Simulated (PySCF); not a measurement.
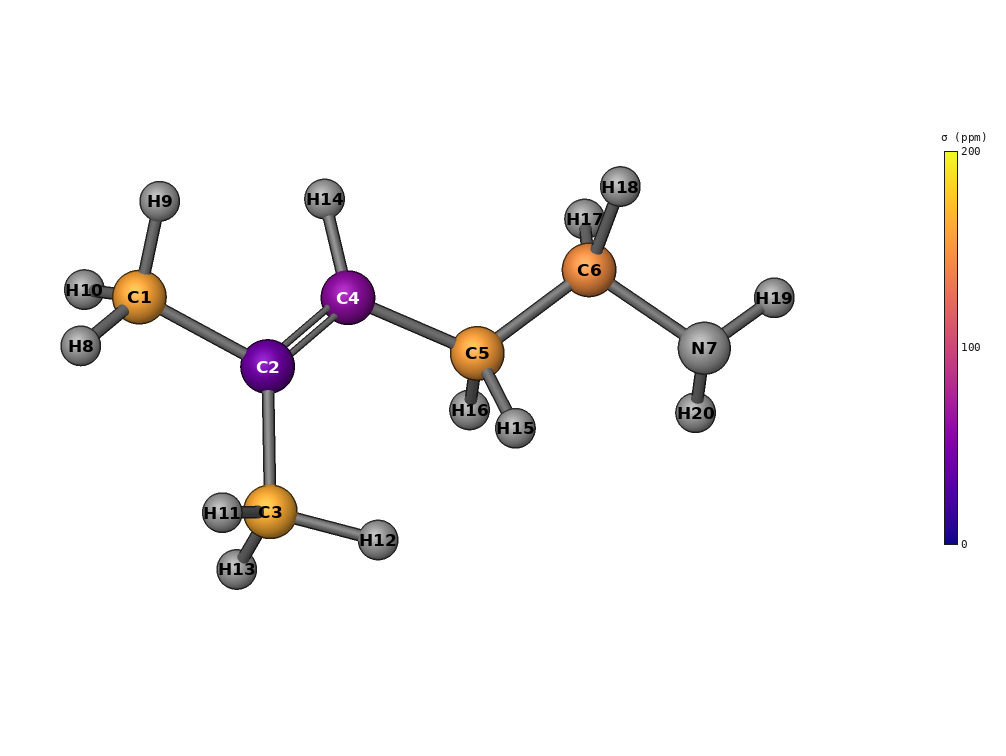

Atoms are coloured by their isotropic NMR shieldings (C only, the others grey). Geometry: a frame of a GFN2-xTB molecular-dynamics simulation, not a minimum. Level of theory: GIAO PBE0/pcSseg-1 NMR shielding, non-relativistic, gas phase (PySCF 2.14.0).

### Which C atom is the most shielded (lowest chemical shift)?

C3 (162.8 ppm).

### Which C atom is the least shielded (highest chemical shift)?

C2 (43.7 ppm).

### How wide is the range of C shifts?

119.1 ppm.

List the isotropic NMR shieldings of the C atoms.

| atom | σ (ppm) |
| --- | --- |
| C1 | 159.2 |
| C2 | 43.7 |
| C3 | 162.8 |
| C4 | 59.5 |
| C5 | 156.2 |
| C6 | 147.4 |

The PBE0/pcSseg-1 NMR shielding run behind this (20 atoms in its input) needed 65 s (wall time) on one thread (processor not recorded).
